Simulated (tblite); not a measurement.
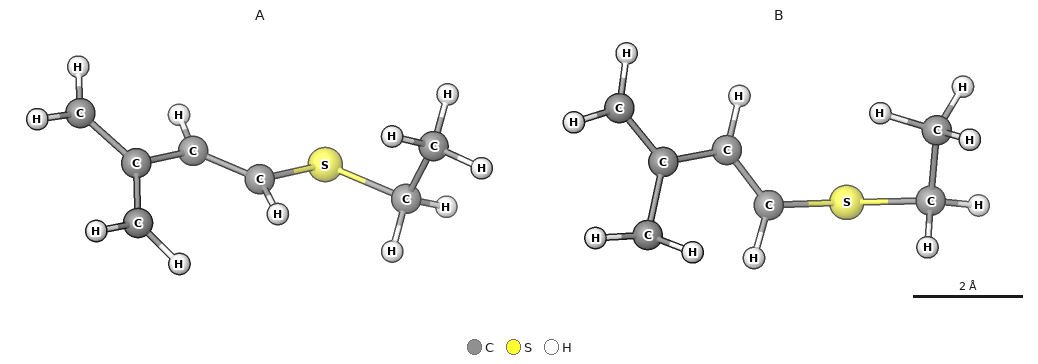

Two geometries of C₇H₁₁S (multiplicity 2), drawn at one scale. One is the start of a relaxation, the other its converged end. Style: ball-and-stick. Shown at a tilt.

Theory: GFN2-xTB geometry optimisation, gas phase (tblite). 

Which one is relaxed?

Answer. Structure A is the relaxed one. An H atom moves most after the best rigid fit: 1.28 Å. By element the largest moves are H 1.28 Å, S 0.70 Å, C 0.56 Å. Among the contacts that change: C–C 1.476 → 1.382 Å, C–C 1.326 → 1.383 Å, C–H 1.129 → 1.088 Å, C–H 1.108 → 1.074 Å. Bond angles that change, for instance: C–S–C 113.0° → 100.1°, C–C–H 109.5° → 122.1°, H–C–H 110.0° → 117.3°. Groups turn about C–S by about 65°, C–C by about 25°, C–C by about 20°. Over 133 geometry steps the energy falls by 123.7 kJ/mol.

Cost: the GFN2-xTB geometry optimisation behind this (19 atoms in its input) took 0.8 s of wall time on one thread of Arm Neoverse V2, with a peak memory of 0.18 GiB. The host was shared with other jobs, which can slow a run.
